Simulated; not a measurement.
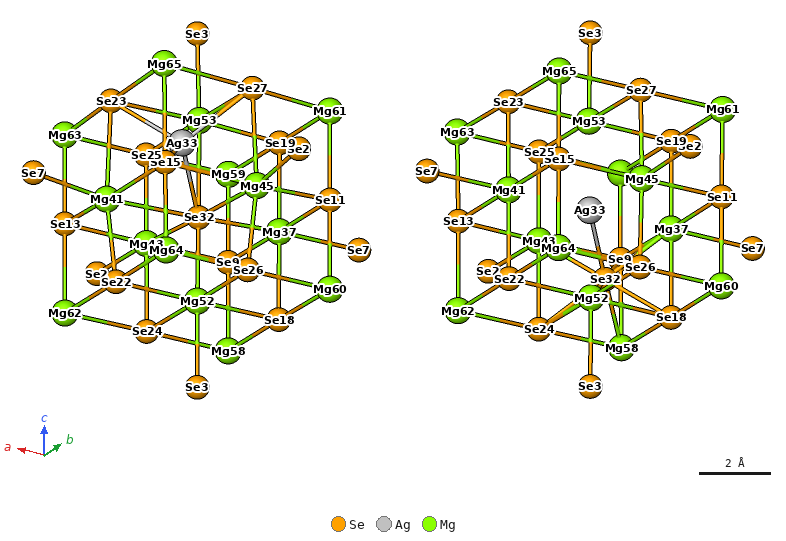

Two geometries of a defect cell of composition Se₃₂AgMg₃₂, drawn at one scale. One is the start of a relaxation, the other its converged end. A ball-and-stick model of the atoms within 5.8 Å of the atom that moves most (axes of the cell of the calculation (origin shifted)), seen from a free direction.

Level of theory: DFT, PBEsol, PAW, plane waves. Set-up: plane-wave cutoff 420 eV; k-point mesh 1 × 1 × 1; mesh shifted by (0.25, 0.25, 0.25); collinear spin; atoms relaxed in a fixed cell; force threshold 0.03 eV/Å; at most 80 steps.

Which of the two is the end point?

The left one is the relaxed one. Over 26 geometry steps the energy falls by 7.848 eV per cell of the calculation. The largest force component goes from 3.3 to 0.023 eV/Å. Ag33 moves most: 2.27 Å along [1 1 1]. By element the largest moves are Ag 2.27 Å, Se 2.07 Å, Mg 0.36 Å. The cell stays as it was. Near-neighbour distances that change, for instance: Se32–Mg58 2.351 → 4.530 Å, Ag33–Mg65 4.713 → 2.696 Å, Ag33–Mg52 2.709 → 4.525 Å, Ag33–Mg37 2.719 → 4.527 Å. New bonds form: Se15–Ag33 (3.86 → 2.54 Å), Se23–Ag33 (3.87 → 2.54 Å), Se27–Ag33 (3.87 → 2.54 Å), Se32–Mg41 (4.50 → 3.03 Å). Bonds break: Se18–Se32 (2.34 → 3.70 Å), Se24–Se32 (2.36 → 3.70 Å), Se32–Mg58 (2.35 → 4.53 Å), Se9–Se32 (2.40 → 3.70 Å). Bond angles that change, for instance: Se3–Mg52–Se32 124.5° → 177.1°, Se7–Mg37–Se32 125.6° → 177.1°, Ag33–Se32–Mg37 70.8° → 122.1°.

The PBEsol relaxation behind this (65 atoms in its input) took 56 s (wall time) on one NVIDIA GB300 GPU, with 8 threads of Arm Neoverse V2. Launch command: `dft run in.yaml --threads 8 --pin off --max-ram 118750MiB --runs-dir r --events-out ev --progress --plain --backend cuda --devices 0,`. The host was shared, and the program was a development build.
